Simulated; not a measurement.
# SiS2 (1T monolayer): band edges against the vacuum level, part 2 of 2

Wanted: ionisation potential and electron affinity of SiS2 (1T monolayer) from density functionals and G0W0.

Density functionals and G0W0, plane waves, PAW, Coulomb interaction cut off across the vacuum. Known limits of the many-body steps: not at the basis limit; coarse mesh for a sheet.

So far. Step 4 (PBE0, 6×6×1 mesh): The gap stands +1.56 eV against PBE. Step 5 (G0W0@PBE, 93 bands, 6×6×1 mesh): The gap on the mesh goes from 1.41 eV to 2.70 eV, a correction of +1.29 eV. Between the two edge states, bare exchange in place of the xc potential would open the gap by 6.35 eV, and correlation takes back 5.06 eV.

### 6. G0W0@PBE, 250 bands, 6×6×1 mesh

Level of this step: G0W0 on PBE, plane waves, PAW; PAW set soft_1.

Bands and screening cutoff are moved together, since each hides the error of the other.

The input, input.yaml:

```yaml
crystal:
  lattice:
    - [3.3007335423, 0.0, 0.0]
    - [-1.6503667711, 2.8585190987, 0.0]
    - [0.0, 0.0, 28.5]
  atoms:
    - { symbol: Si, position: [0.0, 0.0, 0.5] }
    - { symbol: S, position: [0.3333333333, 0.6666666667, 0.5464422457] }
    - { symbol: S, position: [0.6666666667, 0.3333333333, 0.4535577543] }
  periodic: [true, true, false]
kpoints:
  mp_grid: { grid: [6, 6, 1] }
hamiltonian:
  xc: pbe
  pseudopotentials: { kind: paw, paw: { folder: soft_1 } }
scf:
  occupations: { method: fixed }
gw:
  n_empty_bands: 242
  ecut_chi: 54.0
  qp_bands: [v2, c2]
  qp_kpoints: band_edges
  screening: { model: contour_deformation }
```

Started as:

```console
$ dft run input.yaml --threads 4 --pin off --max-ram 17510MiB --backend cpu --events-out ev --progress --plain --runs-dir out
```

Numbers of over 12 decimals in the logs are rounded to 6 here.

The program printed:

```text
[...]
Crystal: 3 atoms, lattice volume = 268.903 Å³
Basis set: ecut = 420 eV, 5363 PW (Γ)
Bands: 12, of which v1, the nominal top of the filled ones, is band 8 counted from 1 (7 counted from 0)
Symmetry: 12 space group operations
[...]
k-points: 7 of 36
[...]
1    10     -1.0315    -7.1658    -3.5913   -11.6392  0.7978    -0.1371    -0.1494  root
[...]
6     7     -7.4930   -17.8392     2.4058   -14.8076  0.7473    -8.1276    -8.1186  root
     6     8     -7.4930   -17.8392     2.4058   -14.8076  0.7473    -8.1276    -8.1186  root
     6     9     -3.3119    -9.3771    -3.4494   -13.8589  0.7709    -2.2580    -2.2796  root
     6    10      0.0808    -7.0796    -4.0905   -12.1758  0.7787     1.1104     1.0864  root
[key lines of the parts left out:]
SCF converged after 8 iterations
Free energy (F): -2441.584895 eV
Fermi energy:    -6.480871 eV
```

The job ended after 34 s (4 threads of Arm Neoverse V1, shared host; peak memory 1.2 GiB).

Numbers from this step:

| Property | Result |
| --- | --- |
| bands summed | 250 |
| plane waves in the screening matrix | 197 |
| G0W0 gap on the mesh | 2.766 eV |
| k of the valence top | 0, 0.1667, 0 |
| k of the conduction bottom | 0, -0.5, 0 |
| starting gap on the mesh | 1.406 eV |
| least direct G0W0 gap on the computed points | 3.405 eV |

Against the run with 6×6×1 mesh, 85 empty bands, screening to 27 eV, PAW set soft_1 files, the gap moves by +0.07 eV.

### 7. G0W0@PBE, 529 bands, 6×6×1 mesh

input.yaml: that of step 6 with these lines changed.

```diff
@@ -17,5 +17,6 @@
   occupations: { method: fixed }
+  convergence: { dr2_threshold: 1.0e-10 }
 gw:
-  n_empty_bands: 242
-  ecut_chi: 54.0
+  n_empty_bands: 521
+  ecut_chi: 90.0
   qp_bands: [v2, c2]
```

The program printed:

```text
[...]
Crystal: 3 atoms, lattice volume = 268.903 Å³
Basis set: ecut = 420 eV, 5363 PW (Γ)
Bands: 12, of which v1, the nominal top of the filled ones, is band 8 counted from 1 (7 counted from 0)
Symmetry: 12 space group operations
[...]
k-points: 7 of 36
[...]
1    10     -1.0312    -7.1655    -3.7451   -11.6387  0.7950    -0.2949    -0.3031  root
[...]
6     7     -7.4927   -17.8392     2.1645   -14.8076  0.7434    -8.3788    -8.3598  root
     6     8     -7.4927   -17.8392     2.1645   -14.8076  0.7434    -8.3788    -8.3598  root
     6     9     -3.3116    -9.3770    -3.6356   -13.8588  0.7672    -2.4521    -2.4656  root
     6    10      0.0811    -7.0796    -4.2682   -12.1756  0.7744     0.9223     0.9090  root
[key lines of the parts left out:]
SCF converged after 10 iterations
Free energy (F): -2441.584895 eV
Fermi energy:    -6.480594 eV
```

Run time: 2.4 min. Hardware: 4 threads; peak memory 2.8 GiB.

This step gave:

```yaml
bands_summed: 529
plane_waves_in_the_screening_matrix: 555
g0w0_gap_on_the_mesh: 2.886 eV
k_of_the_valence_top: 0, 0.1667, 0
k_of_the_conduction_bottom: 0, -0.5, 0
starting_gap_on_the_mesh: 1.406 eV
least_direct_g0w0_gap_on_the_computed_points: 3.501 eV
```

Against the run with 6×6×1 mesh, 242 empty bands, screening to 54 eV, PAW set soft_1 files, the gap moves by +0.12 eV.

### 8. G0W0@PBE, 965 bands, 6×6×1 mesh

input.yaml: that of step 7 with these lines changed.

```diff
@@ -17,6 +17,5 @@
   occupations: { method: fixed }
-  convergence: { dr2_threshold: 1.0e-10 }
 gw:
-  n_empty_bands: 521
-  ecut_chi: 90.0
+  n_empty_bands: 957
+  ecut_chi: 135.0
   qp_bands: [v2, c2]
```

The program printed:

```text
[...]
Crystal: 3 atoms, lattice volume = 268.903 Å³
Basis set: ecut = 420 eV, 5363 PW (Γ)
Bands: 12, of which v1, the nominal top of the filled ones, is band 8 counted from 1 (7 counted from 0)
Symmetry: 12 space group operations
[...]
k-points: 7 of 36
[...]
1    10     -1.0315    -7.1658    -3.8585   -11.6392  0.7936    -0.4109    -0.4166  root
[...]
6     7     -7.4930   -17.8392     2.0013   -14.8076  0.7416    -8.5506    -8.5233  root
     6     8     -7.4930   -17.8392     2.0013   -14.8076  0.7416    -8.5506    -8.5233  root
     6     9     -3.3119    -9.3771    -3.7656   -13.8589  0.7658    -2.5864    -2.5958  root
     6    10      0.0808    -7.0796    -4.3870   -12.1758  0.7715     0.7989     0.7900  root
[key lines of the parts left out:]
SCF converged after 8 iterations
Free energy (F): -2441.584895 eV
Fermi energy:    -6.480871 eV
```

Elapsed: 10 min, on 4 threads; peak memory 6.3 GiB.

This step gave:

```
bands summed                                 : 965
plane waves in the screening matrix          : 961
G0W0 gap on the mesh                         : 2.970 eV
k of the valence top                         : 0, 0.1667, 0
k of the conduction bottom                   : 0, -0.5, 0
starting gap on the mesh                     : 1.406 eV
least direct G0W0 gap on the computed points : 3.572 eV
```

Against the run with 6×6×1 mesh, 521 empty bands, screening to 90 eV, PAW set soft_1 files, the gap moves by +0.08 eV.

### 9. Edges on one scale

Energies in eV below the vacuum level of the top face. Times are wall times on 4 threads of Arm Neoverse V1, shared host, good to a factor of about two.

| level | mesh | ionisation potential | electron affinity | difference | time |
| --- | --- | --- | --- | --- | --- |
| PBE | 6×6×1 | 6.47 | 5.07 | 1.39 | 1.6 s |
| HSE06 | 6×6×1 | 7.08 | 4.83 | 2.25 | 37 s |
| PBE0 | 6×6×1 | 7.44 | 4.48 | 2.96 | 33 s |
| G0W0@PBE, 93 bands | 6×6×1 | 6.60 | 3.91 | 2.70 | 9.1 s |
| G0W0@PBE, 250 bands | 6×6×1 | 6.92 | 4.16 | 2.77 | 34 s |
| G0W0@PBE, 529 bands | 6×6×1 | 7.21 | 4.33 | 2.89 | 2.4 min |
| G0W0@PBE, 965 bands | 6×6×1 | 7.41 | 4.44 | 2.97 | 10 min |

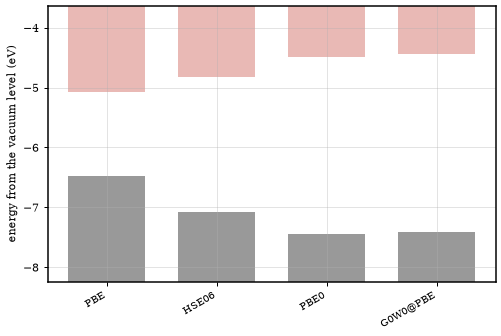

Valence (lower) and conduction (upper) bands against the vacuum level.

### 10. Results

* PBE: IP 6.47 eV, EA 5.07 eV
* HSE06: IP 7.08 eV, EA 4.83 eV
* PBE0: IP 7.44 eV, EA 4.48 eV
* G0W0@PBE, 965 bands (short of the band limit): IP 7.41 eV, EA 4.44 eV
* estimated G0W0 limit: IP 7.65 eV, EA 4.57 eV
* known limits: not at the basis limit; coarse mesh for a sheet

What this shows: From 93 to 965 bands the ionisation potential grows by +0.81 eV while the gap changes by +0.27 eV. A line in one over the bands estimates limits of 7.65 eV and 4.57 eV; the pair below gives 7.47 eV for the first, so the estimate is still climbing and is likely low. Absolute G0W0 levels, the valence edge above all, usually converge more slowly with bands than the gap, and all values hold for this one mesh. The mesh in the plane is coarse for a sheet; gap and any exciton binding can still move on denser ones.

[Paths, hosts, dates, memory and timing lines, banners, echoed tables and standing remarks are left out of the program output.]

[Logs are printed without paths, hosts, clocks, repeated set-up lines and the standing remarks that a program may print on its own settings, such as how far it seeks lower states.]

[Runs of the session that timed out or met a known fault of the program may be left out.]

[Cells called generated may have been cut or substituted from an entry of the Crystallography Open Database or the Materials Project.]

[Hosts, paths, dates, database ids (printed as entryN), source tags and the programs' standing remarks are cut or masked in the printed files.]
